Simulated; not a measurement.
Single-point calculation, with input and output: C₅H₁₂Si (charge −1)

- system: C₅H₁₂Si, charge −1, multiplicity 2
- method: RPA (PBE)/def2-SVP, UKS

The geometry was optimised with PBE0/def2-SVP.

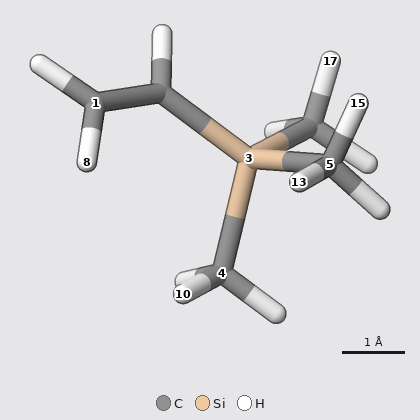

Figure 1. The structure (stick view, seen at a tilt; atoms are numbered from 1 in the order of the input). Bond lengths as drawn: C–C 1.43 Å, C–H 1.10 to 1.11 Å and C–Si 1.80 to 1.94 Å.

Input file:
```yaml
crystal:
  periodic: [false, false, false]
  atoms:
    - {symbol: C, position_ang: [-2.685344, -0.087970, 0.526114]}
    - {symbol: C, position_ang: [-1.628928, -0.272556, -0.422165]}
    - {symbol: Si, position_ang: [0.131908, -0.012986, -0.163277]}
    - {symbol: C, position_ang: [0.836693, -0.922392, 1.378147]}
    - {symbol: C, position_ang: [0.752353, 1.795112, 0.143741]}
    - {symbol: C, position_ang: [1.153094, -0.604523, -1.671609]}
    - {symbol: H, position_ang: [-3.704284, -0.439941, 0.304297]}
    - {symbol: H, position_ang: [-2.461337, 0.002422, 1.599794]}
    - {symbol: H, position_ang: [-1.927665, -0.469561, -1.464684]}
    - {symbol: H, position_ang: [0.248764, -0.644887, 2.270148]}
    - {symbol: H, position_ang: [1.895504, -0.681488, 1.583929]}
    - {symbol: H, position_ang: [0.741186, -2.014265, 1.256331]}
    - {symbol: H, position_ang: [0.202908, 2.231728, 0.996020]}
    - {symbol: H, position_ang: [1.834654, 1.866927, 0.364904]}
    - {symbol: H, position_ang: [0.536101, 2.428588, -0.733839]}
    - {symbol: H, position_ang: [1.030386, -1.688405, -1.831226]}
    - {symbol: H, position_ang: [0.814454, -0.092465, -2.588566]}
    - {symbol: H, position_ang: [2.229515, -0.393318, -1.548070]}
basis:
  gaussian: {orbitals: def2-SVP}
total_charge: -1
magnetization: {spin_polarized: true, initial_magnetization: 1}
hamiltonian: {xc: {name: PBE}}
correlation: {method: rpa, frozen_orbitals: {C: 1, H: 0, Si: 5}}
```

Machine: 8 threads of Arm Neoverse V2, 24 GiB of memory available, shared host.

Launched with:
```bash
dft run job.yaml --threads 8 --pin off --max-ram 17400MiB --events-out events.jsonl --progress --plain --runs-dir runs
```

What the program printed:
```
Functional definition: PBE
  name "PBE"
  parameter kappa = 0.804
  parameter beta = 0.06672455060314922
  exchange = pbe_x(kappa = kappa, mu = beta*pi^2/3)
  correlation = pbe_c(beta = beta)
1529 factors; integrals over basis functions are off by at most 1.2e-3 eV
mean field evaluation 1: about -13220.7806 eV, gradient 5.9e1 eV
mean field evaluation 2: about -13220.7648 eV, gradient 5.9e1 eV
mean field evaluation 4: about -13235.9356 eV, gradient 2.3e1 eV
mean field evaluation 8: about -13239.1588 eV, gradient 4.3e-1 eV
mean field evaluation 16: about -13239.1583 eV, gradient 6.8e-4 eV
mean field evaluation 32: about -13239.0443 eV, gradient 3.5e0 eV
mean field evaluation 64: about -13239.1575 eV, gradient 3.8e-1 eV
mean field -13239.15827510 eV, -486.5300927861 hartree, gradient 6.9e-6 eV, S^2 0.751736; 4 other end points of the search recorded, 0 dependent functions left out
10 core orbitals not correlated: weight in the atoms' cores, before any rotation towards them, 1.000 or more for the frozen orbitals, at most 0.000 for the correlated occupied ones
reference -13195.14872163 eV, -484.9127715270 hartree; 19, 18 occupied and 119, 120 virtual orbitals, 1529 factors
Total energy: -13233.12058129 eV, -486.3082116310 hartree
```

Results in brief:

```csv
quantity,value
outcome,converged
total energy,−486.308212 hartree
SCF energy,−486.530094 hartree
correlation energy,−1.395440 hartree
basis functions,148
⟨S²⟩,0.752
SCF solution under orbital rotations,stable
wall time,5.1 s (CPU time 36 s)
peak memory,0.49 GiB
```
